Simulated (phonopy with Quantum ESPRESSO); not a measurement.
# Vibrational modes of WS₂

A single layer of WS₂ with a hexagonal cell, 3.1 Å from its lowest to its highest nuclei; a = 3.137 Å in the plane. Drawn are two of the zone-centre modes. The arrows give direction and relative size of each atom's displacement. Modes computed with PBEsol+D3 in Quantum ESPRESSO and phonopy by finite displacements in a 1 × 1 × 1 supercell (9 × 9 × 1 k-points for the unit cell).

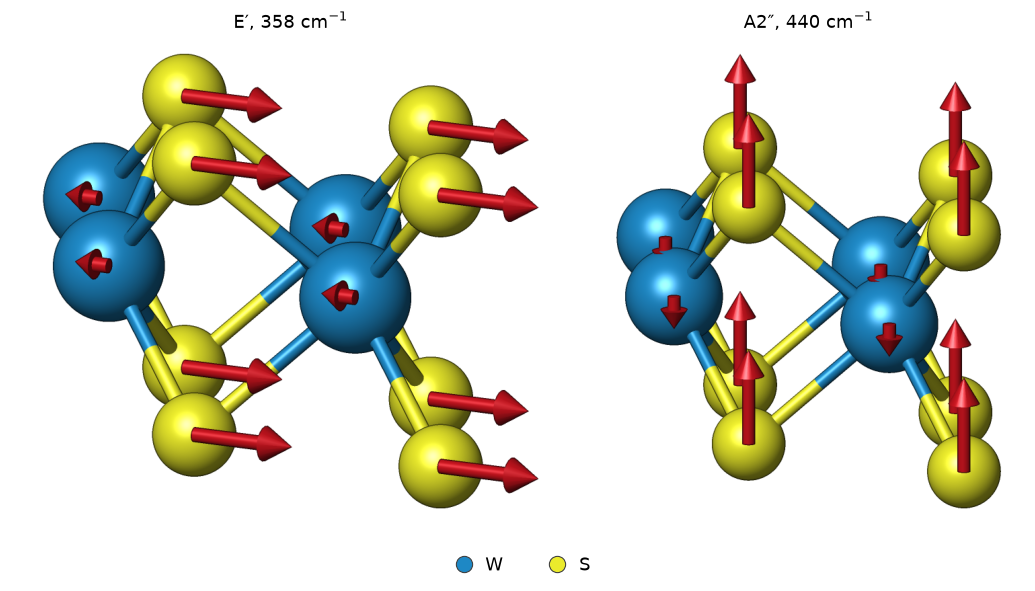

The E′ mode at 358 cm⁻¹ is twofold, so the motion can also point elsewhere; in it S has 74 % of the kinetic energy. The A2″ mode at 440 cm⁻¹: S has 74 % of the kinetic energy.

The run (Quantum ESPRESSO, forces on displaced supercells, PBEsol+D3, WS2, 3 atoms, k-mesh 9×9×1, supercell 1×1×1) took 88 s on 4 threads of Arm Neoverse V1, shared host.

[This study's Quantum ESPRESSO runs used version 7.5.]
